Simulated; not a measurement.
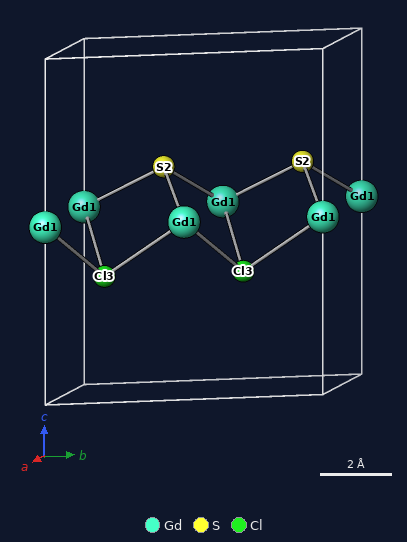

Fig. 1: The input geometry (ball-and-stick view of the 1 × 2 repeat of the cell, with the vacuum cut short, seen slightly off an axis; atoms are numbered from 1 in the order of the input).

**Single-point calculation of GdSCl**

- system: GdSCl (slab, 3 atoms in the cell)
- method: DFT, PBE, dispersion d3bj, plane waves, PAW

### The input
```yaml
crystal:
  lattice:
    - [4.0504378425, 0.0, 0.0]
    - [-2.0252189213, 3.5077820681, 0.0]
    - [0.0, 0.0, 32.0]
  atoms:
    - { symbol: Gd, position: [0.0, 0.0, 0.5042603899], spin: 7.57 }
    - { symbol: S, position: [0.3333333333, 0.6666666667, 0.543055708] }
    - { symbol: Cl, position: [0.6666666667, 0.3333333333, 0.4526839021] }
  periodic: [true, true, false]
basis:
  ecutwfc: 420
kpoints:
  mp_grid: { grid: [9, 9, 1], kspacing: 0.3 }
hamiltonian:
  xc: pbe
  dispersion: d3bj
scf:
  occupations: { method: gaussian, width: 0.02 }
  lower_state_search: "off"
  max_iter: 100
output:
  forces: true
  eigenvalues: true
  stress: true
magnetization:
  spin_polarized: true
efield:
  axis: 3
  amplitude: 0.35
```

Hardware: 4 threads of Arm Neoverse V1, 24 GiB of memory available, shared host.

Launch command:
```bash
dft run input.yaml --threads 4 --pin off --max-ram 10240MiB --backend cpu --events-out ev --progress --plain --runs-dir out
```

### Log
```
Error: invalid value for `kpoints.mp_grid.kspacing`: mutually exclusive with `grid` — set one or the other
```

### What the run reported

```json
{"quantity": "outcome", "value": "refused by the program"}
```

### Diagnosis

This input holds a deliberate fault: a mesh with a zero or a mesh and a spacing (`kpoints.mp_grid.kspacing`). The program refused the input: “invalid value for `kpoints.mp_grid.kspacing`: mutually exclusive with `grid` — set one or the other”

Cost: the run behind this (3 atoms in its input) lasted 0.06 s of wall time on 4 threads of Arm Neoverse V1. The machine was shared with other jobs. The program was a development build.
